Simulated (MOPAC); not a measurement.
# Geometry relaxation, with input and output: CH$_{2}$NOSi (charge +1) (part 1 of 2)

The run: geometry relaxation of CH$_{2}$NOSi, charge +1. Method and program: PM7, closed shell, dispersion built in (MOPAC 23.2.5).

The geometry was optimised with PM7.

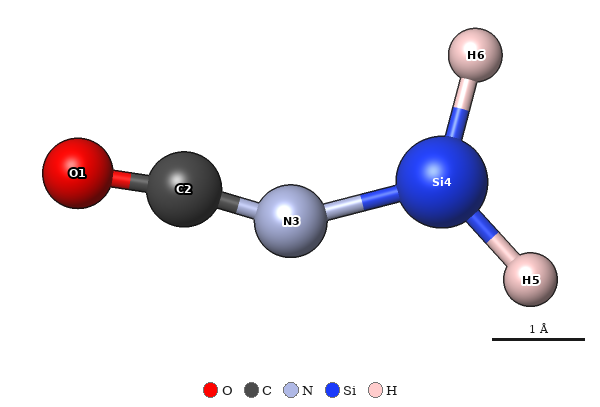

The input geometry (ball-and-stick view, seen at a tilt; atoms are numbered from 1 in the order of the input). Bond lengths as drawn: C–N 1.22 Å, C–O 1.17 Å, H–Si 1.44 Å and N–Si 1.71 Å.

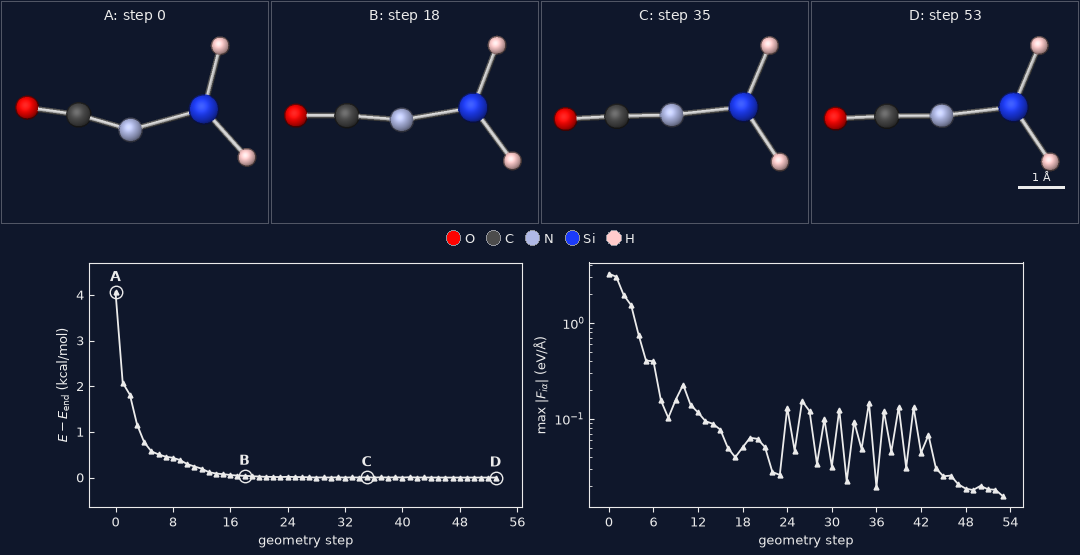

Frames of the relaxation (ball-and-stick view, seen at a tilt) above the curves, on which the letters mark them (steps are counted from 0).

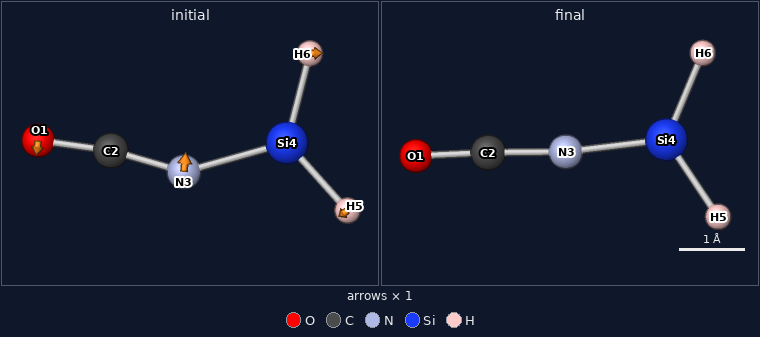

Before (left) and after (right) the relaxation, at one scale (ball-and-stick view, seen at a tilt). The orange arrows give the displacements, at true length. The largest move after the best rigid fit is that of N3, 0.31 Å. Largest moves by element: N 0.31 Å, O 0.24 Å, H 0.21 Å, C 0.05 Å, Si 0.05 Å. Distances before and after: N3–Si4 1.708 → 1.622 Å, Si4–H5 1.439 → 1.466 Å, C2–N3 1.216 → 1.241 Å, O1–C2 1.174 → 1.156 Å. Among the angles that change: C2–N3–Si4 148.9° → 173.9°, O1–C2–N3 171.9° → 178.0°. Over 53 geometry steps the energy falls by 4.06 kcal/mol. Largest force component: 3.3 eV/Å at the start, 0.016 eV/Å at the end. (Atoms are counted from 1 in the order of the input.)

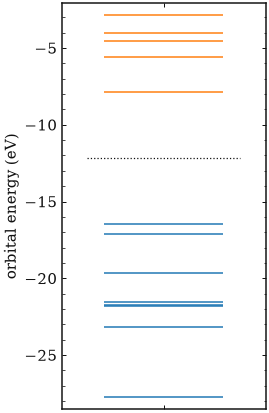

Orbital energies near the frontier; the dotted line parts filled from empty levels, and levels within 0.02 eV of each other stand side by side. Highest filled −16.49 eV, lowest empty −7.84 eV, 8.65 eV apart.

The input that produced these results follows, with the program's output.

**Input (ch2nosi.mop)**
```
PM7 CHARGE=1 GNORM=0.05 SINGLET DISP CYCLES=300 AUX(PRECISION=6) THREADS=1
CH2NOSi optimise

O      0.992830 +1    -1.933573 +1     1.755392 +1
C      0.624098 +1    -1.199311 +1     0.916538 +1
N      0.355217 +1    -0.517507 +1    -0.053791 +1
Si    -0.563335 +1     0.746427 +1    -0.743657 +1
H     -0.315550 +1     1.074791 +1    -2.122490 +1
H     -1.540404 +1     1.432091 +1     0.061233 +1
```

Command:
```bash
mopac ch2nosi.mop
```

**What the program printed**
```
MOPAC v23.2.5
PM7 CALCULATION RESULTS

 *  PM7        - The PM7 Hamiltonian to be used
 *  SINGLET    - SPIN STATE DEFINED AS A SINGLET
 *
 *
 *
 *                 CHARGE ON SYSTEM = +1
 *
 *
 *
 *  THREADS=1  - MULTI-THREADING NOT USED
 *  CYCLES=    - DO A MAXIMUM OF 300 STEPS
 *  GNORM      - EXIT WHEN GRADIENT NORM DROPS BELOW 0.050
 *  AUX        - OUTPUT AUXILIARY INFORMATION
 *  DISP       - PRINT DISPERSION AND HYDROGEN BOND ENERGIES
PM7 CHARGE=1 GNORM=0.05 SINGLET DISP CYCLES=300 AUX(PRECISION=6) THREADS=1
 CH2NOSi optimise

   ATOM   CHEMICAL          X               Y               Z
  NUMBER   SYMBOL      (ANGSTROMS)     (ANGSTROMS)     (ANGSTROMS)

     1       O          0.99283000  *  -1.93357300  *   1.75539200  *
     2       C          0.62409800  *  -1.19931100  *   0.91653800  *
     3       N          0.35521700  *  -0.51750700  *  -0.05379100  *
     4      Si         -0.56333500  *   0.74642700  *  -0.74365700  *
     5       H         -0.31555000  *   1.07479100  *  -2.12249000  *
     6       H         -1.54040400  *   1.43209100  *   0.06123300  *

          CARTESIAN COORDINATES

    NO.       ATOM           X           Y           Z

     1         O          0.9928     -1.9336      1.7554
     2         C          0.6241     -1.1993      0.9165
     3         N          0.3552     -0.5175     -0.0538
     4        Si         -0.5633      0.7464     -0.7437
     5         H         -0.3156      1.0748     -2.1225
     6         H         -1.5404      1.4321      0.0612

           Empirical Formula: C H2 N O Si  =     6 atoms

      MOLECULAR POINT GROUP   :   Cs

 SINGLET STATE CALCULATION

      RHF CALCULATION, NO. OF DOUBLY OCCUPIED LEVELS = 10

          Geometry optimization using EF

          DIAGONAL MATRIX USED AS START HESSIAN

 CYCLE:     1 TIME:   0.004 TIME LEFT:  2.00D  GRAD.:   162.066 HEAT:  166.9122
 CYCLE:     2 TIME:   0.004 TIME LEFT:  2.00D  GRAD.:   114.372 HEAT:  164.9281
 CYCLE:     3 TIME:   0.004 TIME LEFT:  2.00D  GRAD.:    87.019 HEAT:  164.6668
 CYCLE:     4 TIME:   0.000 TIME LEFT:  2.00D  GRAD.:    65.516 HEAT:  164.0130
 CYCLE:     5 TIME:   0.004 TIME LEFT:  2.00D  GRAD.:    33.922 HEAT:  163.6244
 CYCLE:     6 TIME:   0.004 TIME LEFT:  2.00D  GRAD.:    20.231 HEAT:  163.4257
 CYCLE:     7 TIME:   0.000 TIME LEFT:  2.00D  GRAD.:    17.258 HEAT:  163.3586
 CYCLE:     8 TIME:   0.004 TIME LEFT:  2.00D  GRAD.:     6.042 HEAT:  163.3085
 CYCLE:     9 TIME:   0.000 TIME LEFT:  2.00D  GRAD.:     5.258 HEAT:  163.2852
 CYCLE:    10 TIME:   0.004 TIME LEFT:  2.00D  GRAD.:     7.397 HEAT:  163.2343
 CYCLE:    11 TIME:   0.004 TIME LEFT:  2.00D  GRAD.:     9.353 HEAT:  163.1480
 CYCLE:    12 TIME:   0.000 TIME LEFT:  2.00D  GRAD.:     5.879 HEAT:  163.0939
 CYCLE:    13 TIME:   0.004 TIME LEFT:  2.00D  GRAD.:     4.257 HEAT:  163.0473
 CYCLE:    14 TIME:   0.008 TIME LEFT:  2.00D  GRAD.:     5.274 HEAT:  162.9713
 CYCLE:    15 TIME:   0.000 TIME LEFT:  2.00D  GRAD.:     3.431 HEAT:  162.9400
 CYCLE:    16 TIME:   0.004 TIME LEFT:  2.00D  GRAD.:     2.906 HEAT:  162.9266
 CYCLE:    17 TIME:   0.000 TIME LEFT:  2.00D  GRAD.:     2.478 HEAT:  162.9077
 CYCLE:    18 TIME:   0.004 TIME LEFT:  2.00D  GRAD.:     2.076 HEAT:  162.8957
 CYCLE:    19 TIME:   0.004 TIME LEFT:  2.00D  GRAD.:     2.654 HEAT:  162.8897
 CYCLE:    20 TIME:   0.000 TIME LEFT:  2.00D  GRAD.:     2.789 HEAT:  162.8829
 CYCLE:    21 TIME:   0.004 TIME LEFT:  2.00D  GRAD.:     2.849 HEAT:  162.8738
 CYCLE:    22 TIME:   0.004 TIME LEFT:  2.00D  GRAD.:     1.941 HEAT:  162.8680
 CYCLE:    23 TIME:   0.000 TIME LEFT:  2.00D  GRAD.:     1.357 HEAT:  162.8655
 CYCLE:    24 TIME:   0.000 TIME LEFT:  2.00D  GRAD.:     1.081 HEAT:  162.8626
 CYCLE:    25 TIME:   0.008 TIME LEFT:  2.00D  GRAD.:     6.026 HEAT:  162.8681
 CYCLE:    26 TIME:   0.004 TIME LEFT:  2.00D  GRAD.:     2.756 HEAT:  162.8642
 CYCLE:    27 TIME:   0.008 TIME LEFT:  2.00D  GRAD.:     6.111 HEAT:  162.8614
 CYCLE:    28 TIME:   0.004 TIME LEFT:  2.00D  GRAD.:     5.013 HEAT:  162.8582
 CYCLE:    29 TIME:   0.000 TIME LEFT:  2.00D  GRAD.:     1.472 HEAT:  162.8529
 CYCLE:    30 TIME:   0.008 TIME LEFT:  2.00D  GRAD.:     4.412 HEAT:  162.8548
 CYCLE:    31 TIME:   0.000 TIME LEFT:  2.00D  GRAD.:     1.636 HEAT:  162.8526
 CYCLE:    32 TIME:   0.004 TIME LEFT:  2.00D  GRAD.:     5.694 HEAT:  162.8569
 CYCLE:    33 TIME:   0.000 TIME LEFT:  2.00D  GRAD.:     1.042 HEAT:  162.8520
 CYCLE:    34 TIME:   0.008 TIME LEFT:  2.00D  GRAD.:     4.476 HEAT:  162.8557
 CYCLE:    35 TIME:   0.004 TIME LEFT:  2.00D  GRAD.:     2.221 HEAT:  162.8524
 CYCLE:    36 TIME:   0.004 TIME LEFT:  2.00D  GRAD.:     6.733 HEAT:  162.8581
 CYCLE:    37 TIME:   0.000 TIME LEFT:  2.00D  GRAD.:     0.781 HEAT:  162.8519
 CYCLE:    38 TIME:   0.004 TIME LEFT:  2.00D  GRAD.:     5.622 HEAT:  162.8572
 CYCLE:    39 TIME:   0.004 TIME LEFT:  2.00D  GRAD.:     2.145 HEAT:  162.8525
 CYCLE:    40 TIME:   0.004 TIME LEFT:  2.00D  GRAD.:     6.176 HEAT:  162.8576
 CYCLE:    41 TIME:   0.004 TIME LEFT:  2.00D  GRAD.:     1.392 HEAT:  162.8521
 CYCLE:    42 TIME:   0.004 TIME LEFT:  2.00D  GRAD.:     6.291 HEAT:  162.8592
 CYCLE:    43 TIME:   0.004 TIME LEFT:  2.00D  GRAD.:     2.122 HEAT:  162.8525
 CYCLE:    44 TIME:   0.004 TIME LEFT:  2.00D  GRAD.:     3.188 HEAT:  162.8539
 CYCLE:    45 TIME:   0.004 TIME LEFT:  2.00D  GRAD.:     1.336 HEAT:  162.8520
 CYCLE:    46 TIME:   0.004 TIME LEFT:  2.00D  GRAD.:     1.147 HEAT:  162.8520
 CYCLE:    47 TIME:   0.004 TIME LEFT:  2.00D  GRAD.:     1.164 HEAT:  162.8520
 CYCLE:    48 TIME:   0.000 TIME LEFT:  2.00D  GRAD.:     1.063 HEAT:  162.8520
 CYCLE:    49 TIME:   0.004 TIME LEFT:  2.00D  GRAD.:     0.931 HEAT:  162.8519
 CYCLE:    50 TIME:   0.000 TIME LEFT:  2.00D  GRAD.:     0.936 HEAT:  162.8519
 CYCLE:    51 TIME:   0.004 TIME LEFT:  2.00D  GRAD.:     1.024 HEAT:  162.8520
 CYCLE:    52 TIME:   0.004 TIME LEFT:  2.00D  GRAD.:     0.918 HEAT:  162.8519
 CYCLE:    53 TIME:   0.000 TIME LEFT:  2.00D  GRAD.:     0.915 HEAT:  162.8519
 CYCLE:    54 TIME:   0.004 TIME LEFT:  2.00D  GRAD.:     0.785 HEAT:  162.8519

 HEAT OF FORMATION IS ESSENTIALLY STATIONARY

 -------------------------------------------------------------------------------
 PM7 CHARGE=1 GNORM=0.05 SINGLET DISP CYCLES=300 AUX(PRECISION=6) THREADS=1
 CH2NOSi optimise

     GEOMETRY OPTIMISED USING EIGENVECTOR FOLLOWING (EF).
     SCF FIELD WAS ACHIEVED

                              PM7 CALCULATION

          FINAL HEAT OF FORMATION =        162.85192 KCAL/MOL =     681.37245 KJ/MOL

          TOTAL ENERGY            =     -16706.80439 KCAL/MOL = ELECTRONIC ENERGY + CORE-CORE REPULSION
          ENERGY OF ATOMS         =      16869.77021 KCAL/MOL
                              SUM =        162.96583 KCAL/MOL
          DISPERSION ENERGY       =         -0.11390 KCAL/MOL
                              SUM =        162.85192 KCAL/MOL = FINAL HEAT OF FORMATION

          TOTAL ENERGY            =       -724.47561 EV
          ELECTRONIC ENERGY       =      -1781.20464 EV
          CORE-CORE REPULSION     =       1056.72903 EV
          COSMO AREA              =        112.21 SQUARE ANGSTROMS
          COSMO VOLUME            =         97.73 CUBIC ANGSTROMS

          GRADIENT NORM           =          0.78511          =       0.32052 PER ATOM
          IONIZATION POTENTIAL    =         16.490971 EV
          HOMO LUMO ENERGIES (EV) =        -16.491 -7.841
          NO. OF FILLED LEVELS    =         10
          MOLECULAR WEIGHT        =         72.1184         POINT GROUP:  C2v

          MOLECULAR DIMENSIONS (Angstroms)

            Atom       Atom       Distance
            H     5    O     1     4.93668
            H     6    O     1     2.45334
            N     3    H     5     0.00354

          SCF CALCULATIONS        =         74

          WALL-CLOCK TIME         =      0.172 SECONDS
          COMPUTATION TIME        =      0.117 SECONDS

   ATOM   CHEMICAL          X               Y               Z
  NUMBER   SYMBOL      (ANGSTROMS)     (ANGSTROMS)     (ANGSTROMS)

     1       O          1.09967018  *  -2.00581387  *   1.65348574  *
     2       C          0.63649287  *  -1.22332681  *   0.94005293  *
     3       N          0.16583073  *  -0.39725314  *   0.14269343  *
     4      Si         -0.54696812  *   0.73947160  *  -0.76801905  *
     5       H         -0.13484267  *   0.86400323  *  -2.16893600  *
     6       H         -1.56996605  *   1.60203348  *  -0.17134384  *

                             CARTESIAN COORDINATES

   1    O        1.099670181    -2.005813869     1.653485741
   2    C        0.636492865    -1.223326815     0.940052932
   3    N        0.165830728    -0.397253142     0.142693426
   4   Si       -0.546968123     0.739471598    -0.768019051
   5    H       -0.134842672     0.864003234    -2.168936005
   6    H       -1.569966050     1.602033480    -0.171343845

           Empirical Formula: C H2 N O Si  =     6 atoms

      MOLECULAR POINT GROUP   :   C2v

                  EIGENVALUES
 -42.95456 -38.89083 -27.72772 -23.19486 -21.82804 -21.72103 -21.57118 -19.65968
 -17.12176 -16.49097  -7.84074  -5.58113  -4.57584  -4.02995  -2.87991  -2.53076
  -1.11294   0.18828  15.17233  15.73111  16.18868  16.73748  17.22826

              NET ATOMIC CHARGES AND DIPOLE CONTRIBUTIONS

  ATOM NO.   TYPE          CHARGE      No. of ELECS.   s-Pop       p-Pop       d-Pop
    1          O          -0.068340        6.0683     1.87827     4.19007
    2          C           0.660532        3.3395     1.05796     2.28151
    3          N          -0.632721        5.6327     1.54848     4.08424
    4         Si           0.709023        3.2910     1.01324     2.12709     0.15065
    5          H           0.167362        0.8326     0.83264
    6          H           0.164145        0.8359     0.83586
 DIPOLE           X         Y         Z       TOTAL
 POINT-CHG.    -2.753     4.398    -3.541     6.282
 HYBRID         0.440    -0.741     0.642     1.074
 SUM           -2.313     3.658    -2.900     5.209

          ATOMIC ORBITAL ELECTRON POPULATIONS

     Atom    s        px        py        pz      x^2-y^2     xz        z^2       yz        xy
    1  O   1.87827   1.46209   1.32582   1.40216
    2  C   1.05796   0.75343   0.76543   0.76265
    3  N   1.54848   1.42635   1.29135   1.36654
    4 Si   1.01324   0.64168   0.53988   0.94553   0.02114   0.02506   0.04438   0.02896   0.03111
    5  H   0.83264
    6  H   0.83586

 *                    *
 * JOB ENDED NORMALLY *
 *                    *

 TOTAL JOB TIME:             0.18 SECONDS

 == MOPAC DONE ==
```

**Trajectory as extended XYZ (Å, eV, eV/Å), 54 frames, from step=0 to step=53**
```
6
Properties=species:S:1:pos:R:3:forces:R:3 step=0 energy=7.23800
O     0.9928   -1.9336    1.7554   -0.4546   0.9342  -1.0918
C     0.6241   -1.1993    0.9165    1.1450  -2.5729   3.2876
N     0.3552   -0.5175   -0.0538   -1.8111   3.1660  -2.9830
Si   -0.5633    0.7464   -0.7437    1.2789  -1.7671   0.9627
H    -0.3155    1.0748   -2.1225    0.1574   0.0370  -0.4821
H    -1.5404    1.4321    0.0612   -0.3156   0.2028   0.3066
6
Properties=species:S:1:pos:R:3:forces:R:3 step=1 energy=7.15196
O     0.9892   -1.9263    1.7468    0.7243  -1.3786   1.5039
C     0.6303   -1.2164    0.9413   -1.2088   2.5163  -3.0466
N     0.3436   -0.4948   -0.0768   -0.0319  -0.3870   1.0762
Si   -0.5562    0.7356   -0.7368    0.5893  -0.8586   0.5487
H    -0.3147    1.0752   -2.1263    0.1066  -0.0147  -0.2397
H    -1.5423    1.4339    0.0635   -0.1794   0.1226   0.1574
6
Properties=species:S:1:pos:R:3:forces:R:3 step=2 energy=7.14063
O     0.9910   -1.9348    1.7610   -0.7854   1.6356  -1.9653
C     0.6235   -1.1995    0.9162    0.4883  -0.8332   0.7913
N     0.3329   -0.4767   -0.0858    0.6868  -1.3540   1.5125
Si   -0.5453    0.7174   -0.7239   -0.4290   0.6763  -0.5049
H    -0.3131    1.0758   -2.1350    0.0273  -0.1030   0.1579
H    -1.5455    1.4379    0.0678    0.0119  -0.0217   0.0085
6
Properties=species:S:1:pos:R:3:forces:R:3 step=3 energy=7.11228
O     0.9855   -1.9191    1.7343    0.1325  -0.2402   0.2362
C     0.6211   -1.1953    0.9130    0.4882  -1.0911   1.4027
N     0.3353   -0.4909   -0.0512   -0.5908   1.2528  -1.5383
Si   -0.5413    0.7128   -0.7262   -0.1992   0.3180  -0.1973
H    -0.3114    1.0736   -2.1378    0.0518  -0.1356   0.1689
H    -1.5468    1.4401    0.0707    0.1175  -0.1040  -0.0723
6
Properties=species:S:1:pos:R:3:forces:R:3 step=4 energy=7.09543
O     0.9898   -1.9270    1.7479    0.1661  -0.2825   0.2446
C     0.6274   -1.2089    0.9263   -0.2995   0.6420  -0.7582
N     0.3383   -0.4910   -0.0676   -0.1926   0.1010   0.2477
Si   -0.5512    0.7297   -0.7366    0.2557  -0.5120   0.5784
H    -0.3115    1.0684   -2.1201    0.1226   0.0185  -0.3577
H    -1.5443    1.4348    0.0696   -0.0523   0.0330   0.0452
6
Properties=species:S:1:pos:R:3:forces:R:3 step=5 energy=7.08681
O     0.9881   -1.9256    1.7444    0.0647  -0.0838   0.0001
C     0.6263   -1.2058    0.9197   -0.1081   0.2813  -0.3133
N     0.3328   -0.4816   -0.0649    0.1325  -0.3269   0.4065
Si   -0.5459    0.7200   -0.7261   -0.0722   0.2302  -0.3771
H    -0.3088    1.0673   -2.1443    0.0224  -0.1244   0.2446
H    -1.5443    1.4357    0.0648   -0.0393   0.0236   0.0392
6
Properties=species:S:1:pos:R:3:forces:R:3 step=6 energy=7.08390
O     0.9904   -1.9292    1.7419   -0.0644   0.1759  -0.2579
C     0.6247   -1.2011    0.9195    0.1745  -0.3430   0.4006
N     0.3302   -0.4807   -0.0566   -0.0628   0.0929  -0.0992
Si   -0.5447    0.7195   -0.7338   -0.2044   0.1807   0.1365
H    -0.3083    1.0631   -2.1316    0.0801  -0.0486  -0.1010
H    -1.5453    1.4377    0.0725    0.0769  -0.0578  -0.0790
6
Properties=species:S:1:pos:R:3:forces:R:3 step=7 energy=7.08173
O     0.9910   -1.9297    1.7415    0.0371  -0.0231  -0.0357
C     0.6259   -1.2032    0.9219    0.0243  -0.0449   0.0569
N     0.3312   -0.4826   -0.0566   -0.1266   0.1564  -0.0652
Si   -0.5471    0.7235   -0.7327    0.0347  -0.0508   0.0328
H    -0.3066    1.0601   -2.1372    0.0630  -0.0626  -0.0085
H    -1.5441    1.4357    0.0655   -0.0325   0.0250   0.0197
6
Properties=species:S:1:pos:R:3:forces:R:3 step=8 energy=7.08071
O     0.9917   -1.9308    1.7399    0.0707  -0.0889   0.0309
C     0.6265   -1.2041    0.9222   -0.0424   0.1009  -0.1027
N     0.3285   -0.4787   -0.0537   -0.0343  -0.0035   0.0637
Si   -0.5466    0.7229   -0.7334   -0.0335   0.0339   0.0075
H    -0.3045    1.0556   -2.1390    0.0591  -0.0615   0.0015
H    -1.5443    1.4365    0.0651   -0.0196   0.0192  -0.0009
6
Properties=species:S:1:pos:R:3:forces:R:3 step=9 energy=7.07851
O     0.9955   -1.9370    1.7354    0.0582  -0.0581  -0.0052
C     0.6273   -1.2036    0.9244   -0.0478   0.1142  -0.1302
N     0.3221   -0.4706   -0.0440    0.0402  -0.1213   0.1587
Si   -0.5466    0.7238   -0.7360   -0.0693   0.0852  -0.0382
H    -0.2976    1.0411   -2.1455    0.0475  -0.0568   0.0299
H    -1.5448    1.4385    0.0602   -0.0288   0.0367  -0.0149
6
Properties=species:S:1:pos:R:3:forces:R:3 step=10 energy=7.07477
O     1.0069   -1.9541    1.7212    0.0342   0.0058  -0.0319
C     0.6292   -1.2018    0.9311   -0.0408   0.0773  -0.1287
N     0.3048   -0.4504   -0.0146    0.1215  -0.2278   0.1947
Si   -0.5475    0.7276   -0.7445   -0.0873   0.0943  -0.0393
H    -0.2777    0.9998   -2.1606    0.0243  -0.0293   0.0523
H    -1.5473    1.4468    0.0439   -0.0518   0.0796  -0.0471
6
Properties=species:S:1:pos:R:3:forces:R:3 step=11 energy=7.07242
O     1.0189   -1.9699    1.7065    0.0141   0.0497  -0.0364
C     0.6305   -1.2009    0.9366    0.0108  -0.0374  -0.0289
N     0.2887   -0.4330    0.0151    0.0763  -0.1400   0.0783
Si   -0.5492    0.7319   -0.7513   -0.0209   0.0027  -0.0149
H    -0.2563    0.9572   -2.1706    0.0071   0.0035   0.0454
H    -1.5523    1.4613    0.0186   -0.0874   0.1216  -0.0436
6
Properties=species:S:1:pos:R:3:forces:R:3 step=12 energy=7.07040
O     1.0261   -1.9771    1.6982    0.0322   0.0048   0.0193
C     0.6313   -1.2024    0.9380    0.0284  -0.0609   0.0154
N     0.2799   -0.4244    0.0318    0.0089  -0.0405  -0.0290
Si   -0.5504    0.7339   -0.7534    0.0091  -0.0451   0.0228
H    -0.2432    0.9332   -2.1718    0.0040   0.0248   0.0099
H    -1.5582    1.4767   -0.0029   -0.0826   0.1169  -0.0383
6
Properties=species:S:1:pos:R:3:forces:R:3 step=13 energy=7.06710
O     1.0378   -1.9871    1.6877    0.0368  -0.0218   0.0349
C     0.6331   -1.2065    0.9388    0.0504  -0.0716   0.0715
N     0.2672   -0.4135    0.0544   -0.0823   0.0562  -0.0948
Si   -0.5527    0.7364   -0.7543    0.0330  -0.0755   0.0398
H    -0.2231    0.9009   -2.1711   -0.0026   0.0463  -0.0206
H    -1.5711    1.5090   -0.0441   -0.0354   0.0664  -0.0308
6
Properties=species:S:1:pos:R:3:forces:R:3 step=14 energy=7.06575
O     1.0510   -1.9986    1.6769    0.0102   0.0222  -0.0122
C     0.6358   -1.2107    0.9405    0.0347  -0.0222   0.0409
N     0.2515   -0.4017    0.0783   -0.0889   0.0052  -0.0041
Si   -0.5547    0.7388   -0.7554    0.0286  -0.0600   0.0091
H    -0.2026    0.8699   -2.1719   -0.0173   0.0573  -0.0038
H    -1.5841    1.5441   -0.0899    0.0328  -0.0024  -0.0299
```
